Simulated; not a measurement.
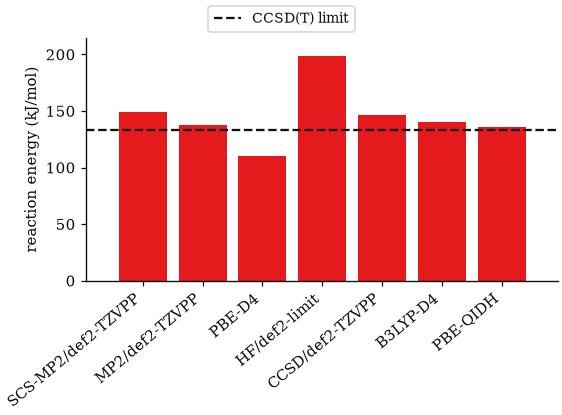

Electronic reaction energy of SiNH₄SF (N[SiH](F)S) + GaH₃ ([GaH3]) → GaSiNH₆S (N[SiH](S)[GaH2]) + HF (F) (SMILES in brackets) at several levels (functionals in def2-TZVPP unless a basis is named), isolated molecules at PBE0-D4 triple-zeta geometries, minima by their frequencies, no zero-point or thermal terms. The line is frozen-core CCSD(T) at the basis limit (MP2 extrapolated from triple and quadruple zeta, plus CCSD(T) less MP2 in a smaller set). PBE-QIDH holds a correlation term that converges slowly with the basis, so part of the distance to the limit is basis error. No dispersion term is added to PBE-QIDH. The distance of SCS-MP2/def2-TZVPP, MP2/def2-TZVPP and CCSD/def2-TZVPP to the limit includes basis error. The limit lies 4.2 kJ/mol from CCSD(T)/def2-TZVPP, so the line itself is uncertain by a part of that.

### What range do the values span, the line included?

From 109.8 kJ/mol (PBE-D4) to 198.3 kJ/mol (HF/def2-limit).

### What do zero-point energy and temperature add?

Zero-point change 4.6 kJ/mol; at 298.15 K and 1 bar the CCSD(T) limit plus thermal terms gives an enthalpy of reaction of 140.6 and a free energy of 140.5 kJ/mol (harmonic PBE0-D4 modes, ideal gas).

Note: no scalar relativity up to krypton; outer-core shells are correlated without core-valence functions, which makes the correlated values less sure.
